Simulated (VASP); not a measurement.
**Si: geometry relaxation (part 1 of 2)**

The run: geometry relaxation of Si (Fd-3m, 2 atoms in the cell). Method and program: DFT, plane waves, PAW, settings varied from a PBE run (VASP 6.6.1).

The structure was built on a prototype by a generator.

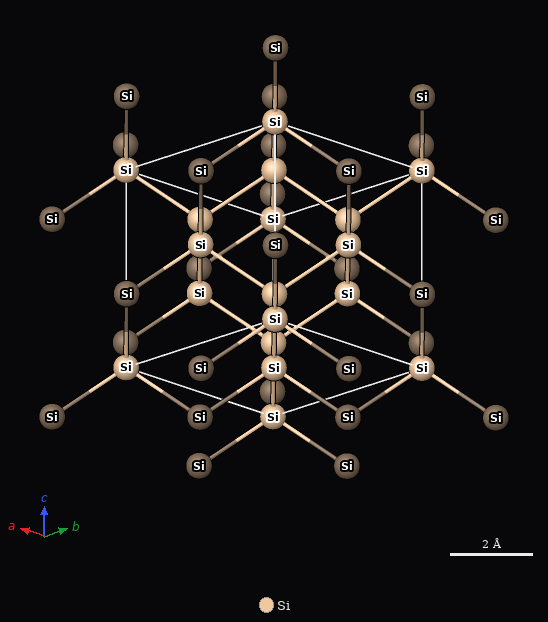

Fig. 1: The input geometry (ball-and-stick view of the cell 4 times as large as that of the calculation, set on its symmetry axes, seen at an oblique angle; neighbours outside the cell are drawn fainter). Near neighbours in the crystal (not all of them lie inside the picture): Si has 4 Si at 2.22 Å.

INCAR:
```
ENCUT = 600.000000
SIGMA = 0.020000
EDIFF = 1.00e-07
EDIFFG = -5.00e-03
PREC = Accurate
IBRION = 2
ISIF = 3
ISMEAR = -1
NBANDS = 11
NSW = 40
LASPH = .TRUE.
LCHARG = .FALSE.
LWAVE = .FALSE.
LREAL = .FALSE.
METAGGA = RSCAN
NELM = 60
```

KPOINTS:
```
KPOINTS created by Atomic Simulation Environment
0
Gamma
8 8 8
0 0 0
```

POSCAR:
```
Si
 1.0000000000000000
     0.0000000000000000    2.5634351951999998    2.5634351951999998
     2.5634351951999998    0.0000000000000000    2.5634351951999998
     2.5634351951999998    2.5634351951999998    0.0000000000000000
 Si
   2
Cartesian
  0.0000000000000000  0.0000000000000000  0.0000000000000000
  1.2817175975999999  1.2817175975999999  1.2817175975999999
```

Hardware: 1 CPU thread, shared host.

Launch command:
```bash
mpirun -np 1 vasp_std
```

OSZICAR:
```
N       E                     dE             d eps       ncg     rms          rms(c)
DAV:   1    -0.245125482205E+01   -0.24513E+01   -0.36401E+03   638   0.657E+02
DAV:   2    -0.215696823048E+02   -0.19118E+02   -0.18252E+02   834   0.963E+01
DAV:   3    -0.221294824844E+02   -0.55980E+00   -0.55775E+00   809   0.135E+01
DAV:   4    -0.221330897666E+02   -0.36073E-02   -0.36068E-02   747   0.133E+00
DAV:   5    -0.221331176581E+02   -0.27891E-04   -0.27891E-04   813   0.115E-01    0.726E+00
DAV:   6    -0.209697014304E+02    0.11634E+01   -0.18360E-01   737   0.251E+00    0.487E+00
DAV:   7    -0.209469981361E+02    0.22703E-01   -0.18905E-01   677   0.219E+00    0.293E-01
DAV:   8    -0.209468519054E+02    0.14623E-03   -0.42597E-03   764   0.406E-01    0.231E-01
DAV:   9    -0.209470445207E+02   -0.19262E-03   -0.15511E-04   724   0.109E-01    0.361E-02
DAV:  10    -0.209470483672E+02   -0.38465E-05   -0.87098E-06   745   0.205E-02    0.190E-02
DAV:  11    -0.209470509033E+02   -0.25361E-05   -0.18666E-06   729   0.889E-03    0.394E-03
DAV:  12    -0.209470512731E+02   -0.36978E-06   -0.34325E-08   492   0.136E-03    0.137E-03
DAV:  13    -0.209470513621E+02   -0.89063E-07   -0.31977E-09   370   0.450E-04
   1 F= -.20947051E+02 E0= -.20947051E+02  d E =-.209471E+02
       N       E                     dE             d eps       ncg     rms          rms(c)
DAV:   1    -0.212117346978E+02   -0.26468E+00   -0.21950E+01   671   0.191E+01    0.459E+00
DAV:   2    -0.211610697634E+02    0.50665E-01   -0.91696E-01   709   0.488E+00    0.308E+00
DAV:   3    -0.210436007031E+02    0.11747E+00   -0.22488E-01   676   0.223E+00    0.568E-01
DAV:   4    -0.210432497880E+02    0.35092E-03   -0.94283E-03   826   0.577E-01    0.615E-01
DAV:   5    -0.210434506780E+02   -0.20089E-03   -0.14528E-03   668   0.235E-01    0.173E-01
DAV:   6    -0.210434711949E+02   -0.20517E-04   -0.79685E-05   720   0.629E-02    0.125E-02
DAV:   7    -0.210434720876E+02   -0.89272E-06   -0.20999E-06   729   0.113E-02    0.140E-02
DAV:   8    -0.210434750282E+02   -0.29405E-05   -0.38621E-07   692   0.477E-03    0.115E-03
DAV:   9    -0.210434749710E+02    0.57172E-07   -0.60227E-09   385   0.536E-04
   2 F= -.21043475E+02 E0= -.21043475E+02  d E =-.964236E-01
       N       E                     dE             d eps       ncg     rms          rms(c)
DAV:   1    -0.214595793918E+02   -0.41610E+00   -0.58489E+00   692   0.111E+01    0.232E+00
DAV:   2    -0.214075200802E+02    0.52059E-01   -0.18839E-01   728   0.242E+00    0.165E+00
DAV:   3    -0.213702592135E+02    0.37261E-01   -0.81633E-02   680   0.128E+00    0.614E-01
DAV:   4    -0.213706176609E+02   -0.35845E-03   -0.18097E-03   739   0.297E-01    0.495E-01
DAV:   5    -0.213707156929E+02   -0.98032E-04   -0.18682E-04   711   0.961E-02    0.199E-02
DAV:   6    -0.213707200671E+02   -0.43742E-05   -0.45515E-06   769   0.150E-02    0.163E-02
DAV:   7    -0.213707186387E+02    0.14283E-05   -0.22649E-07   694   0.416E-03    0.208E-03
DAV:   8    -0.213707182036E+02    0.43513E-06   -0.14643E-08   385   0.833E-04    0.719E-04
DAV:   9    -0.213707182257E+02   -0.22116E-07   -0.14735E-09   346   0.321E-04
   3 F= -.21370718E+02 E0= -.21370718E+02  d E =-.423667E+00
       N       E                     dE             d eps       ncg     rms          rms(c)
DAV:   1    -0.213709413659E+02   -0.22316E-03   -0.22677E-03   695   0.212E-01    0.480E-02
DAV:   2    -0.213709291605E+02    0.12205E-04   -0.79174E-05   706   0.497E-02    0.337E-02
DAV:   3    -0.213709176546E+02    0.11506E-04   -0.28620E-05   677   0.244E-02    0.993E-03
DAV:   4    -0.213709183138E+02   -0.65916E-06   -0.70895E-07   749   0.577E-03    0.856E-03
DAV:   5    -0.213709196503E+02   -0.13365E-05   -0.93969E-08   422   0.207E-03    0.711E-04
DAV:   6    -0.213709196548E+02   -0.45322E-08   -0.84133E-09   337   0.702E-04
   4 F= -.21370920E+02 E0= -.21370920E+02  d E =-.423868E+00
       N       E                     dE             d eps       ncg     rms          rms(c)
DAV:   1    -0.213708509640E+02    0.68686E-04   -0.21783E-03   698   0.208E-01    0.472E-02
DAV:   2    -0.213708393175E+02    0.11647E-04   -0.76163E-05   703   0.488E-02    0.330E-02
DAV:   3    -0.213708283596E+02    0.10958E-04   -0.27487E-05   677   0.239E-02    0.977E-03
DAV:   4    -0.213708290054E+02   -0.64580E-06   -0.68062E-07   760   0.566E-03    0.842E-03
DAV:   5    -0.213708303183E+02   -0.13129E-05   -0.90002E-08   411   0.203E-03    0.713E-04
DAV:   6    -0.213708303226E+02   -0.43419E-08   -0.83075E-09   328   0.701E-04
   5 F= -.21370830E+02 E0= -.21370830E+02  d E =-.423779E+00
       N       E                     dE             d eps       ncg     rms          rms(c)
DAV:   1    -0.213708345406E+02   -0.42224E-05   -0.70860E-07   692   0.377E-03    0.834E-04
DAV:   2    -0.213708345033E+02    0.37294E-07   -0.24271E-08   331   0.897E-04
   6 F= -.21370835E+02 E0= -.21370835E+02  d E =-.418075E-05
       N       E                     dE             d eps       ncg     rms          rms(c)
DAV:   1    -0.213708466170E+02   -0.12076E-04   -0.59707E-06   698   0.110E-02    0.250E-03
DAV:   2    -0.213708464911E+02    0.12597E-06   -0.22126E-07   671   0.261E-03    0.172E-03
DAV:   3    -0.213708462929E+02    0.19818E-06   -0.79897E-08   438   0.132E-03    0.384E-04
DAV:   4    -0.213708462611E+02    0.31839E-07   -0.46013E-09   319   0.487E-04
   7 F= -.21370846E+02 E0= -.21370846E+02  d E =-.159385E-04
       N       E                     dE             d eps       ncg     rms          rms(c)
DAV:   1    -0.213708462566E+02    0.36279E-07   -0.12992E-09   319   0.249E-04    0.367E-04
DAV:   2    -0.213708462679E+02   -0.11247E-07   -0.17625E-10   319   0.980E-05
   8 F= -.21370846E+02 E0= -.21370846E+02  d E =-.680666E-08
       N       E                     dE             d eps       ncg     rms          rms(c)
DAV:   1    -0.213708465595E+02   -0.30283E-06   -0.31765E-09   319   0.262E-04    0.575E-05
DAV:   2    -0.213708465573E+02    0.21378E-08   -0.24666E-10   319   0.929E-05
   9 F= -.21370847E+02 E0= -.21370847E+02  d E =-.296251E-06
       N       E                     dE             d eps       ncg     rms          rms(c)
DAV:   1    -0.213708471083E+02   -0.54889E-06   -0.13280E-08   319   0.531E-04    0.978E-05
DAV:   2    -0.213708471027E+02    0.56311E-08   -0.99790E-10   319   0.187E-04
  10 F= -.21370847E+02 E0= -.21370847E+02  d E =-.841645E-06
       N       E                     dE             d eps       ncg     rms          rms(c)
DAV:   1    -0.213708481979E+02   -0.10895E-05   -0.53108E-08   319   0.106E-03    0.197E-04
DAV:   2    -0.213708481863E+02    0.11570E-07   -0.39980E-09   319   0.374E-04
  11 F= -.21370848E+02 E0= -.21370848E+02  d E =-.192522E-05
       N       E                     dE             d eps       ncg     rms          rms(c)
DAV:   1    -0.213708503557E+02   -0.21578E-05   -0.21909E-07   659   0.212E-03    0.519E-04
DAV:   2    -0.213708503376E+02    0.18107E-07   -0.79457E-09   319   0.500E-04
  12 F= -.21370850E+02 E0= -.21370850E+02  d E =-.407652E-05
       N       E                     dE             d eps       ncg     rms          rms(c)
DAV:   1    -0.213708545887E+02   -0.42330E-05   -0.83950E-07   719   0.415E-03    0.932E-04
DAV:   2    -0.213708545475E+02    0.41155E-07   -0.30795E-08   334   0.991E-04
  13 F= -.21370855E+02 E0= -.21370855E+02  d E =-.828648E-05
       N       E                     dE             d eps       ncg     rms          rms(c)
DAV:   1    -0.213708627093E+02   -0.81206E-05   -0.33715E-06   701   0.831E-03    0.187E-03
DAV:   2    -0.213708626156E+02    0.93731E-07   -0.12592E-07   525   0.198E-03
  14 F= -.21370863E+02 E0= -.21370863E+02  d E =-.163545E-04
       N       E                     dE             d eps       ncg     rms          rms(c)
DAV:   1    -0.213708775855E+02   -0.14876E-04   -0.13434E-05   701   0.166E-02    0.370E-03
DAV:   2    -0.213708773516E+02    0.23397E-06   -0.50977E-07   700   0.394E-03    0.249E-03
DAV:   3    -0.213708770026E+02    0.34896E-06   -0.19386E-07   662   0.202E-03    0.900E-04
DAV:   4    -0.213708769598E+02    0.42802E-07   -0.44805E-09   322   0.482E-04
  15 F= -.21370877E+02 E0= -.21370877E+02  d E =-.306988E-04
       N       E                     dE             d eps       ncg     rms          rms(c)
DAV:   1    -0.213709016820E+02   -0.24679E-04   -0.58068E-05   701   0.340E-02    0.769E-03
DAV:   2    -0.213709011084E+02    0.57359E-06   -0.20367E-06   711   0.796E-03    0.537E-03
DAV:   3    -0.213709003208E+02    0.78755E-06   -0.73384E-07   674   0.390E-03    0.160E-03
DAV:   4    -0.213709002368E+02    0.83998E-07   -0.16658E-08   337   0.927E-04
  16 F= -.21370900E+02 E0= -.21370900E+02  d E =-.539758E-04
       N       E                     dE             d eps       ncg     rms          rms(c)
DAV:   1    -0.213709281977E+02   -0.27877E-04   -0.23229E-04   698   0.680E-02    0.154E-02
DAV:   2    -0.213709263626E+02    0.18350E-05   -0.81476E-06   706   0.159E-02    0.107E-02
DAV:   3    -0.213709240672E+02    0.22954E-05   -0.29359E-06   674   0.781E-03    0.320E-03
DAV:   4    -0.213709239049E+02    0.16231E-06   -0.66982E-08   463   0.185E-03    0.261E-03
DAV:   5    -0.213709234917E+02    0.41321E-06   -0.17639E-08   337   0.947E-04    0.127E-04
DAV:   6    -0.213709234782E+02    0.13499E-07   -0.23915E-09   328   0.375E-04
  17 F= -.21370923E+02 E0= -.21370923E+02  d E =-.772171E-04
```

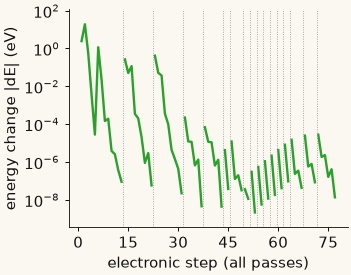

Fig. 2: Convergence of the self-consistent field: energy change |dE| against the electronic step. Each stretch between dotted lines is the SCF of one geometry step of a relaxation. The 17 ionic steps take 2 to 13 electronic steps each. The density is held fixed in the first few steps, and dE rises again when its update begins.

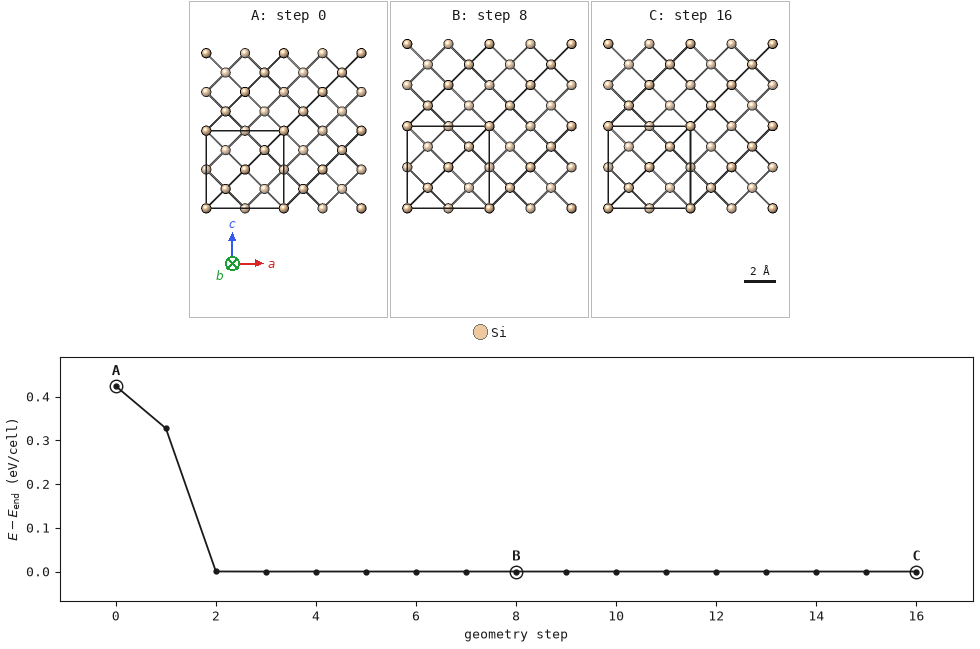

Fig. 3: Frames of the relaxation (ball-and-stick view of the cell 4 times as large as that of the calculation, set on its symmetry axes, repeated 2 × 1 × 2, along the b axis) above the curves, on which the letters mark them (steps are counted from 0).

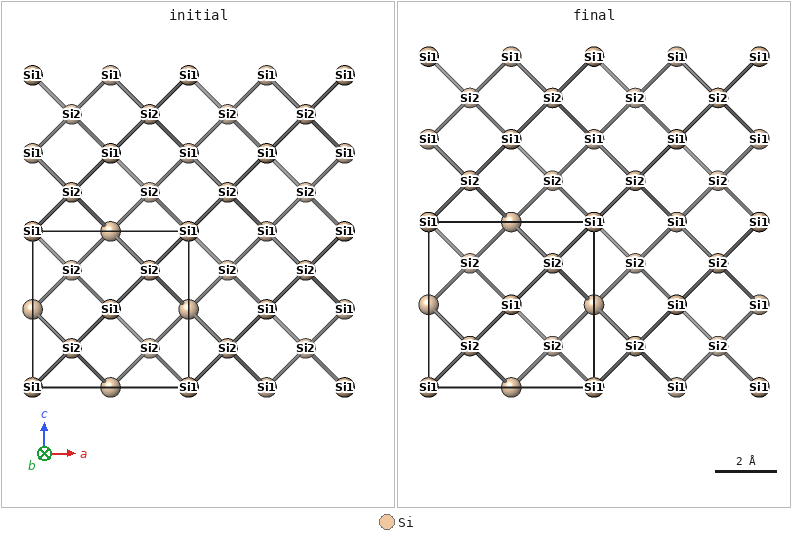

Fig. 4: Before (left) and after (right) the relaxation, at one scale (ball-and-stick view of the cell 4 times as large as that of the calculation, set on its symmetry axes, repeated 2 × 1 × 2, along the b axis). Over 16 geometry steps the energy falls by 0.424 eV per cell of the calculation. All forces vanish by symmetry, so only the cell relaxes. The atoms keep their places relative to the cell (all moves are under 0.005 Å). The drawn cell changes as follows: a = b = c 5.127 → 5.434 Å (+6.0 %); the volume changes by +19.1 %. Distances before and after: Si1–Si2 2.220 → 2.353 Å. The space group stays Fd-3m (No. 227). (Atoms are counted from 1 in the order of the input.)

Time and hardware: the VASP run behind this (2 atoms in its input) needed 3 min on one MPI rank of Intel Xeon 6975P-C. The machine was shared with other jobs, which can slow a run.
